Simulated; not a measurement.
Single-point calculation of KV$_{2}$

System: KV$_{2}$ (Fm-3m, 6 atoms in the cell).
Method: DFT PBE, scalar-relativistic, plane waves, PAW, spin-polarised.

The structure was made by swapping elements on the sites of another compound; it need not be a known phase. It belongs to a series of runs on one base structure; here: fluorite type (Fm-3m, No. 225); cell x2. Figures and captions count atoms from 1; the log counts them from 0 in places.

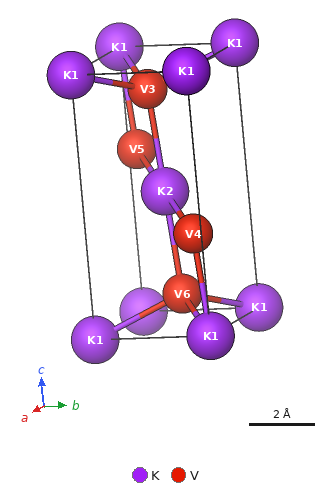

Figure 1. The structure as given in the input (ball-and-stick view of the cell of the calculation, seen slightly off an axis; atoms are numbered from 1 in the order of the input). Near neighbours in the crystal (not all of them lie inside the picture): K has 8 V at 3.22 Å; V has 4 K at 3.22 Å.

Input file
```yaml
crystal:
  lattice:
    - [0.0, 3.7199084795, 3.7199084795]
    - [3.7199084795, 3.7199084795, 0.0]
    - [-3.7199084795, 7.4398169589, -3.7199084795]
  atoms:
    - { symbol: K, position: [0.0, 0.0, 1.0], spin: 0.2 }
    - { symbol: K, position: [0.5, 0.5, 0.5], spin: 0.2 }
    - { symbol: V, position: [0.375, 0.375, 0.875], spin: 3.78 }
    - { symbol: V, position: [0.875, 0.875, 0.375], spin: 3.78 }
    - { symbol: V, position: [0.125, 0.125, 0.625], spin: 3.78 }
    - { symbol: V, position: [0.625, 0.625, 0.125], spin: 3.78 }
basis:
  ecutwfc: 420
kpoints:
  mp_grid: { grid: [6, 6, 6] }
hamiltonian:
  xc: pbe
scf:
  occupations: { method: gaussian, width: 0.1 }
output:
  forces: true
  stress: true
  eigenvalues: true
  populations: true
magnetization:
  spin_polarized: true
```

Run on 1 thread of Arm Neoverse N1, 24 GiB of memory available, shared host.

Launch command:
```bash
dft run input.yaml --threads 1 --pin off --max-ram 2560MiB --backend cpu --events-out ev --progress --plain --runs-dir out
```

The program's output
```
Warning: where an SCF of this run starts from atoms to list the orders of its open shells, V (sites 2, 3, 4, 5, from 0) starts with 3.00 μB on its 3d shell, in the place of the 3.78 μB that the deck gives it: its open shells can hold no more by Hund's first rule. To start from spheres of the given moment, type scf.initial_density.shell_occupations: []
Engine: dft, aarch64-unknown-linux-gnu
Pseudopotentials: kind: paw
Pseudopotential: K, paw, valence charge 9, recommended cutoff 420 eV (normal), K.paw
Pseudopotential: V, paw, valence charge 13, recommended cutoff 420 eV (normal), V.paw
Functional definition: PBE
  parameter kappa = 0.804
  parameter beta = 0.06672455060314922
  exchange = pbe_x(kappa = kappa, mu = beta*pi^2/3)
  correlation = pbe_c(beta = beta)
Crystal: 6 atoms, lattice volume = 205.900 Å³
Basis set: ecut = 420 eV, 3995 PW (Γ), exchange–correlation on 72×72×128 points (8 copies of the dense FFT grid, shifted against one another)
Bands: 52, of which v1, the nominal top of the filled ones, is band 35 counted from 1 (34 counted from 0)
Symmetry: 24 space group operations
Space group: Fm-3m (ITA 225), of the structure as read, at distance tolerance 5.9e-5 Å
Magnetic group: BNS 225.116 (UNI 1618), of the structure as read, at distance tolerance 5.9e-5 Å
k-points: 32 of 216
Non-local potential: K, projectors of the file, l = 0: 3, l = 1: 2, l = 2: 2
Non-local potential: V, projectors of the file, l = 0: 3, l = 1: 2, l = 2: 3, l = 3: 1
PAW form: soft (Blöchl's): semilocal exchange-correlation on the pseudo side does not see the compensation charge
PAW one-centre angular grid: K, 110 points (default); XC on 64 Gauss nodes
PAW one-centre angular grid: V, 590 points (default); XC on 64 Gauss nodes
Initial density: superposition of atomic densities (chi_scale 0.1, normalization cell, long waves kept (reshape's long-wave potential 0.00 eV rms))
Starting moments: Σ|m| = 15.52 μB on 6 of 6 sites
Initial wavefunctions: pseudopotential atomic-orbital guess
Functional: x = pbe(κ = 0.804, μ = 0.2195149727645171), c = pbe(β = 0.06672455060314922)
iter 1 solved again at ethr=2.06e-4 eV; its pass at ethr=3.10e-3 eV (dr2=1.44e-1 eV) is discarded
SCF iter   1: F=—  HF=-14708.181280 eV  |F-HF|=—  |Δ(HF+E_count)|=         —  Δρ=1.24e-2 (↑1.24e-2 ↓8.50e-3)  dr2=1.41e-1  dr2_m=1.75e-1  M=14.633 μB ∫|m|=14.633 μB  β_m=0.30  ethr=2.06e-4  ⟨swp⟩=1.0  Hψ=15902  notcnv=0
Mixer restart at iter 1: flushing history
preconditioner: auto → Kerker (q_TF=auto, 2.279 Å⁻¹)  [metal: Δε(μ)=0.002 eV  Ē_g=7.417 eV  σ=0.100 eV  W_gap=0.01  n_scr=36 (ndim 8)  ℏωp=15.1 eV  f_vac=0.005  D(μ)=23.71/eV (n_scr^D=336)]
spin=Collinear: Kerker preconditioning applied to the charge; magnetization (m = ρ↑ − ρ↓) channel mixes plain (no charge-response kernel on spin).
SCF iter   2: F=—  HF=-14708.838953 eV  |F-HF|=—  |Δ(HF+E_count)|=   6.58e-1  Δρ=1.43e-2 (↑1.43e-2 ↓7.22e-3)  dr2=2.63e-1  dr2_m=1.88e-1  M=15.201 μB ∫|m|=15.201 μB  β_m=0.65  ethr=2.02e-4  ⟨swp⟩=2.0  Hψ=4965  notcnv=0
SCF iter   3: F=—  HF=-14709.623729 eV  |F-HF|=—  |Δ(HF+E_count)|=   7.85e-1  Δρ=1.55e-2 (↑1.55e-2 ↓5.69e-3)  dr2=4.74e-1  dr2_m=1.75e-1  M=15.956 μB ∫|m|=15.956 μB  β_m=0.81  ethr=2.02e-4  ⟨swp⟩=2.0  Hψ=5067  notcnv=0
SCF iter   4: F=-14709.069376 eV  HF=-14710.526889 eV  |F-HF|=1.46e0  |Δ(HF+E_count)|=   9.03e-1  Δρ=2.32e-2 (↑2.32e-2 ↓4.54e-3)  dr2=1.39e0  dr2_m=1.93e-1  M=15.313 μB ∫|m|=15.313 μB  β_m=0.82  ethr=2.02e-4  ⟨swp⟩=3.0  Hψ=7940  notcnv=0
SCF iter   5: F=-14710.326479 eV  HF=-14710.351629 eV  |F-HF|=2.52e-2  |Δ(HF+E_count)|=   1.75e-1  Δρ=3.60e-3 (↑3.60e-3 ↓1.26e-3)  dr2=5.47e-2  dr2_m=6.01e-3  M=16.948 μB ∫|m|=16.948 μB  β_m=0.83  ethr=2.02e-4  ⟨swp⟩=2.5  Hψ=7092  notcnv=0  defer=28
SCF iter   6: F=-14710.361048 eV  HF=-14710.359731 eV  |F-HF|=1.32e-3  |Δ(HF+E_count)|=   8.10e-3  Δρ=1.12e-3 (↑1.12e-3 ↓5.92e-4)  dr2=4.72e-3  dr2_m=9.39e-4  M=16.998 μB ∫|m|=16.998 μB  β_m=0.91  ethr=7.82e-5  ⟨swp⟩=2.0  Hψ=4239  notcnv=0  defer=28
SCF iter   7: F=-14710.363479 eV  HF=-14710.363221 eV  |F-HF|=2.58e-4  |Δ(HF+E_count)|=   3.49e-3  Δρ=3.21e-4 (↑3.21e-4 ↓1.89e-4)  dr2=5.70e-4  dr2_m=5.86e-5  M=17.114 μB ∫|m|=17.114 μB  β_m=0.96  ethr=6.74e-6  ⟨swp⟩=2.5  Hψ=4747  notcnv=0  defer=35
SCF iter   8: F=-14710.363663 eV  HF=-14710.363710 eV  |F-HF|=4.70e-5  |Δ(HF+E_count)|=   4.89e-4  Δρ=2.12e-4 (↑2.12e-4 ↓7.15e-5)  dr2=2.14e-4  dr2_m=2.32e-5  M=17.100 μB ∫|m|=17.100 μB  β_m=0.98  ethr=8.14e-7  ⟨swp⟩=2.5  Hψ=4716  notcnv=0  defer=32
SCF iter   9: F=-14710.363749 eV  HF=-14710.363748 eV  |F-HF|=1.43e-6  |Δ(HF+E_count)|=   3.78e-5  Δρ=4.28e-5 (↑4.28e-5 ↓2.46e-5)  dr2=1.70e-5  dr2_m=6.77e-7  M=17.100 μB ∫|m|=17.100 μB  β_m=0.99  ethr=3.06e-7  ⟨swp⟩=2.0  Hψ=4041  notcnv=0  defer=32
SCF iter  10: F=-14710.363755 eV  HF=-14710.363755 eV  |F-HF|=1.30e-7  |Δ(HF+E_count)|=   7.43e-6  Δρ=1.95e-5 (↑1.95e-5 ↓6.95e-6)  dr2=1.22e-6  dr2_m=2.27e-7  M=17.100 μB ∫|m|=17.100 μB  β_m=0.99  ethr=2.43e-8  ⟨swp⟩=2.0  Hψ=4067  notcnv=0  defer=33
SCF iter  11: F=-14710.363756 eV  HF=-14710.363756 eV  |F-HF|=4.41e-9  |Δ(HF+E_count)|=   8.01e-7  Δρ=4.98e-6 (↑4.98e-6 ↓1.69e-6)  dr2=9.14e-8  dr2_m=1.10e-8  M=17.099 μB ∫|m|=17.099 μB  β_m=1.00  ethr=1.75e-9  ⟨swp⟩=2.0  Hψ=4067  notcnv=0  defer=32
SCF iter  12: F=-14710.363756 eV  HF=-14710.363756 eV  |F-HF|=2.40e-8  |Δ(HF+E_count)|=   5.62e-8  Δρ=3.58e-6 (↑3.58e-6 ↓7.28e-7)  dr2=3.37e-8  dr2_m=6.56e-9  M=17.099 μB ∫|m|=17.099 μB  ethr=1.31e-10  ⟨swp⟩=4.2  Hψ=10286  notcnv=0
SCF 1 converged in 12 iterations: F = -14710.363756 eV  dr2 = 3.37e-8
  greatest PAW one-centre occupation: 0.999 electrons in one spin orbital (limit 2), on the V atom at site 5 (counted from 0), in its partial waves of l = 0
```

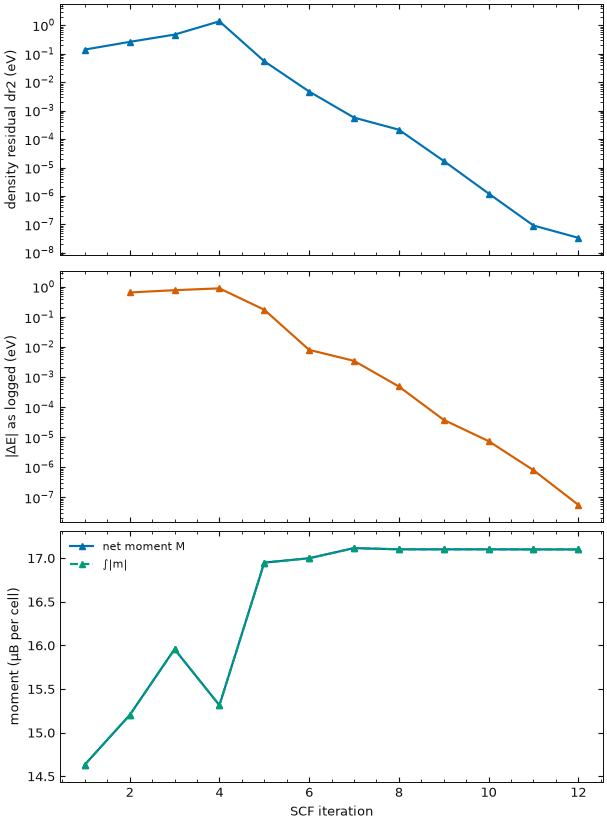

Figure 2. Convergence of the self-consistent field: density residual dr2, size of the energy change and magnetic moment against the SCF iteration. The residual comes down, with one marked jump up, by a factor of about 3, at step 4. The net moment goes from 14.6 to 17.1 μB per cell.

```
at 1 of the mixer's solves, the last at iteration 3, it left a direction of its history that read negative out of its fit and stepped the other way along it
WARN: an SCF from ferrimagnetic starting moments (0.20, 0.20, -3.78, 3.78, -3.78, 3.78 Bohr magnetons, atom by atom) was not made, by what the run has read of turns of its moments that order reads lower: the deck asks for what bars it, or types moments that do (magnetization.spin_polarized, in the input reference, names some of the keys), or the run goes by scf.lower_state_search: light, the default, which as a rule tries one only behind a close that has lost an order of both signs, or on which an open d or half-filled 4f shell of a PAW file has lost a moment that was set nearer to Hund's than to what is left; or, under a Hubbard U, one that names an f shell that the input leaves bare beside given moments, or a larger moment for a shell of low spin that is given one. standard, with a start from the atoms, tries one behind each close (in a relaxation, ahead of its steps or at their end). To set out from that order, type those moments (crystal.atoms[].spin; where shells were raised to Hund's moment, beside crystal.symmetry.detect: false) under scf.lower_state_search: light. The bands of the close that named these starting moments, or of the one ahead of a search that led to it (under cold or Methfessel-Paxton smearing those of the Gaussian ahead of it) read a cost of -161.83 meV for the turn to them, carried on from a small turn (-161.83 by the pairs of d shells alone)
SCF converged after 12 iterations
Magnetization: 17.0994 μB (43.5497 up, 26.4503 down)
Absolute magnetization: 17.0994 μB (∫|ρ↑−ρ↓|, with the PAW one-centre terms)
Spin contamination: 0.0231 ħ² per cell (⟨S²⟩ above its minimum at these occupations)
Per-site moments (μB) at R_I (Å): [(0.18030279752768716, 1.328883287728629), (0.18030279752768755, 1.3288832877286287), (3.42694681063844, 1.3288832877286287), (3.4269468106384418, 1.3288832877286292), (3.42694681063844, 1.328883287728629), (3.42694681063844, 1.328883287728629)]
Free energy (F): -14710.363756 eV
Harris-Foulkes:  -14710.363756 eV  (|F-HF|=2.40e-8)
Internal energy: -14710.275168 eV  (E = F + TS)
E sigma→0 (E₀):  -14710.319462 eV
Entropy (-TS):   -0.088588 eV (-14.765 meV/atom)
Fermi energy:    5.043677 eV
--- Per-component energies (eV) ---
  E_band       = -1350.867568
  E_kinetic    = 1836.526136
  E_local      = -7702.817449  (includes V_loc(G=0)·N_el)
  E_nonlocal   = -115.061819
  E_hartree    = 3241.193719
  E_xc         = -773.529194
  E_vxc        = -966.445148  (∫ρ·V_xc dr)
  E_paw        = -6039.117465  (= ΣΔE_a)
  E_vpaw       = -885.476276  (= ΣTr[D̂ρ^β])
  E_aug_tail   = 0.001056  (compensation charges beyond the density's cutoff)
  E_ewald      = -5157.470152
  E_smearing   = -0.088588  (= −TS)
  E_closure    = -0.000000  (closes the sum)
  Σ components = -14710.363756   (vs F -14710.363756, Δ=0.00e0)
--- Forces (eV/Å), atoms counted from 1 ---
  atom   1  K     -0.00000000    -0.00000000    -0.00000000
  atom   2  K     -0.00000000     0.00000000     0.00000000
  atom   3  V     -0.00072258     0.00072258    -0.00072258
  atom   4  V     -0.00072258     0.00072258    -0.00072258
  atom   5  V      0.00072258    -0.00072258     0.00072258
  atom   6  V      0.00072258    -0.00072258     0.00072258
  max |Σ_I F_I| component: 9.32e-18 eV/Å
--- Stress (GPa, compression-positive) ---
       -0.009815       0.021144      -0.021144
        0.021144      -0.009815       0.021144
       -0.021144       0.021144      -0.009815
  P = ⅓ Tr σ = -0.0098 GPa (-0.098 kbar)
--- Band table (eV; the first three rows and the last of 64) ---
  k-point 0 ↑: bands = ["-59.5757", "-59.5747", "-59.5747", "-59.5737", "-33.4936", "-33.4931", "-33.4931", "-33.4883", "-33.4880", "-33.4874", "-33.4874", "-33.4873", "-33.4873", "-33.4820", "-33.4815", "-33.4815", "-25.6283", "-25.6264", "-9.2561", "-9.2230", "-9.2230", "-9.2203", "-9.2200", "-9.2200", "0.8242", "2.7645", "3.0746", "4.0061", "4.0061", "4.3042", "4.3043", "4.3043", "4.4221", "4.4221", "4.6273", "4.6273", "4.6518", "4.6771", "4.6771", "4.8432", "4.8636", "4.8636", "5.0887", "5.0888", "5.0888", "5.6624", "5.6624", "6.9067", "6.9067", "6.9074", "8.1211", "8.1211"]
  k-point 1 ↑: bands = ["-59.5757", "-59.5750", "-59.5744", "-59.5737", "-33.4934", "-33.4929", "-33.4929", "-33.4896", "-33.4888", "-33.4888", "-33.4866", "-33.4858", "-33.4858", "-33.4823", "-33.4817", "-33.4817", "-25.6282", "-25.6265", "-9.2538", "-9.2228", "-9.2228", "-9.2228", "-9.2202", "-9.2202", "0.8908", "2.3261", "3.5346", "4.0204", "4.0204", "4.2919", "4.3196", "4.3196", "4.3517", "4.3517", "4.5831", "4.5831", "4.6457", "4.7594", "4.7594", "4.8974", "4.9151", "4.9151", "5.0765", "5.0765", "5.0886", "5.5877", "5.5877", "6.6036", "7.0064", "7.0064", "8.0451", "8.0451"]
  k-point 2 ↑: bands = ["-59.5756", "-59.5752", "-59.5742", "-59.5738", "-33.4929", "-33.4923", "-33.4923", "-33.4909", "-33.4902", "-33.4902", "-33.4852", "-33.4844", "-33.4844", "-33.4829", "-33.4823", "-33.4823", "-25.6278", "-25.6269", "-9.2473", "-9.2295", "-9.2222", "-9.2222", "-9.2207", "-9.2207", "1.0874", "1.8250", "4.0120", "4.0641", "4.0641", "4.2374", "4.2374", "4.2598", "4.3631", "4.3631", "4.5057", "4.5057", "4.7879", "4.8823", "4.8823", "4.9857", "5.0391", "5.0391", "5.0413", "5.0413", "5.0809", "5.4158", "5.4158", "5.9686", "7.2490", "7.2490", "7.8357", "7.8357"]
  k-point 31 ↓: bands = ["-56.5343", "-56.5343", "-56.5343", "-56.5343", "-30.4781", "-30.4781", "-30.4756", "-30.4756", "-30.4717", "-30.4717", "-30.4672", "-30.4672", "-30.4634", "-30.4634", "-30.4613", "-30.4613", "-25.5210", "-25.5210", "-9.1317", "-9.1317", "-9.1265", "-9.1265", "-9.1157", "-9.1157", "4.6421", "4.6421", "4.9793", "4.9793", "5.6990", "5.6990", "6.3292", "6.3292", "6.7842", "6.7842", "6.8995", "6.8995", "7.3263", "7.3263", "7.5430", "7.5430", "7.6566", "7.6566", "7.6615", "7.6615", "7.7768", "7.7768", "7.9028", "7.9028", "8.5904", "8.5904", "9.0770", "9.0770"]
--- Löwdin populations: 6 sites ---
  site symbol       q [e]    m [muB]
     0      K      8.7903     0.1265
     1      K      8.7903     0.1265
     2      V     12.8887     4.0445
     3      V     12.8887     4.0445
     4      V     12.8887     4.0445
     5      V     12.8887     4.0445
  spilling = 0.012353 (of n_electrons = 70.000000)
```

File populations.tsv
```
# site	symbol	l	j	q_up	q_dn
# orbitals = lowdin
# n_electrons = 70.000000
# spilling = 0.012353
0	K	0_3S	-	0.994396	0.993038
0	K	0_4S	-	0.468608	0.357475
0	K	1_3P	-	2.995414	2.981374
1	K	0_3S	-	0.994396	0.993038
1	K	0_4S	-	0.468608	0.357475
1	K	1_3P	-	2.995414	2.981374
2	V	0_3S	-	0.997007	0.997018
2	V	0_4S	-	0.608149	0.382153
2	V	1_3P	-	2.998748	2.997430
2	V	2_3D	-	3.862701	0.045471
3	V	0_3S	-	0.997007	0.997018
3	V	0_4S	-	0.608149	0.382153
3	V	1_3P	-	2.998748	2.997430
3	V	2_3D	-	3.862701	0.045471
4	V	0_3S	-	0.997007	0.997018
4	V	0_4S	-	0.608149	0.382153
4	V	1_3P	-	2.998748	2.997430
4	V	2_3D	-	3.862701	0.045471
5	V	0_3S	-	0.997007	0.997018
5	V	0_4S	-	0.608149	0.382153
5	V	1_3P	-	2.998748	2.997430
5	V	2_3D	-	3.862701	0.045471
```

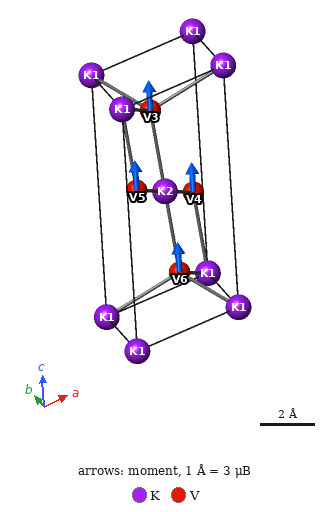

Figure 3. Magnetic moments of the sites as blue arrows (ball-and-stick view of the cell of the calculation, seen slightly off an axis; atoms are numbered from 1 in the order of the input); small moments hardly show. The run is collinear, so the axis drawn is arbitrary. Site moments: all 4 V atoms (3.43 μB); K1, K2 (0.18 μB). They are counted near the atoms and needn't add up to the moment of the cell.

Summary

| quantity | value |
| --- | --- |
| outcome | converged |
| space group (tolerance 0.01 Å) | Fm-3m (225) |
| electrons treated | 70 |
| free energy | −14710.3638 eV |
| Fermi energy | 5.044 eV |
| gap on the k-point mesh | none (metallic) |
| net moment of the cell | 17.10 μB |
| integrated absolute moment | 17.10 μB |
| pressure | −0.01 GPa |
| largest force (length of the vector) | 0.001 eV/Å |
| wall time | 1.8 min |
| peak memory | 0.77 GiB |

The electronic state found may not be the lowest one. The program warns: another magnetic order may lie lower.
